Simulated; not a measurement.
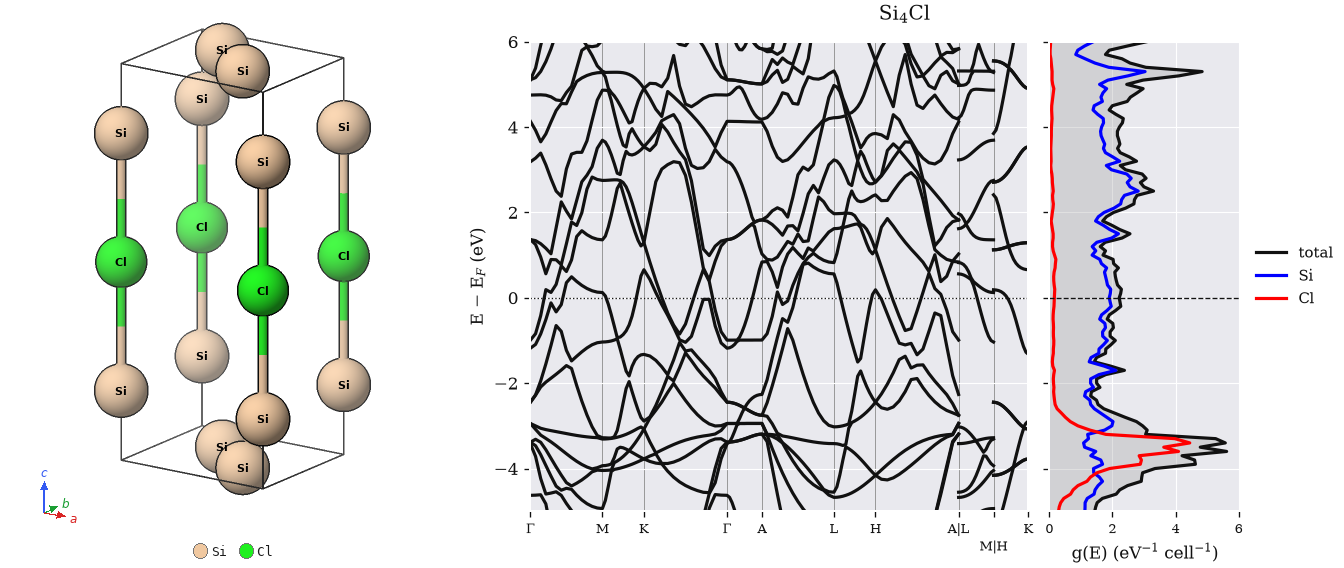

Band structure and density of states, beside the structure. Energies are counted from the Fermi level. The partial curves are projected on Löwdin-orthogonalised atomic shells.

System: Si₄Cl, space group P6/mmm, 5 atoms in the cell.

```cif
data_structure
_symmetry_space_group_name_H-M 'P6/mmm'
_symmetry_Int_Tables_number 191
_cell_length_a 4.1691
_cell_length_b 4.1691
_cell_length_c 7.4408
_cell_angle_alpha 90.000
_cell_angle_beta 90.000
_cell_angle_gamma 120.000
_cell_volume 112.00
loop_
_atom_site_label
_atom_site_type_symbol
_atom_site_symmetry_multiplicity
_atom_site_Wyckoff_symbol
_atom_site_fract_x
_atom_site_fract_y
_atom_site_fract_z
_atom_site_occupancy
Si1 Si 2 c 0.33333 0.66667 0.00000 1
Si2 Si 2 e 0.00000 0.00000 0.82441 1
Cl1 Cl 1 b 0.00000 0.00000 0.50000 1
```

DFT PBE, scalar-relativistic, plane waves, PAW, no spin polarisation, 12×12×6 k mesh.

**Does this material conduct, going by its bands?**

A metal: 3 bands cross the Fermi level along this path.

**What is the density of states at the Fermi level?**

The density of states at the Fermi level is about 2.3 per eV and cell (mean within 0.25 eV), or 0.45 per atom.

The structure is an invented one, so it need not be a known or stable phase. The electron count is odd and the run has no spin polarisation, so a magnetic state may lie lower.

The PBE single point behind this (5 atoms in its input) took 39 s on one thread of Intel Xeon 6975P-C (Granite Rapids), with a peak memory of 0.55 GiB. Launch command: `dft run input.yaml --threads 1 --pin off --max-ram 2560MiB --backend cpu --events-out ev --progress --plain --runs-dir out`. The host was shared, so the time is rough. The program was a development build.
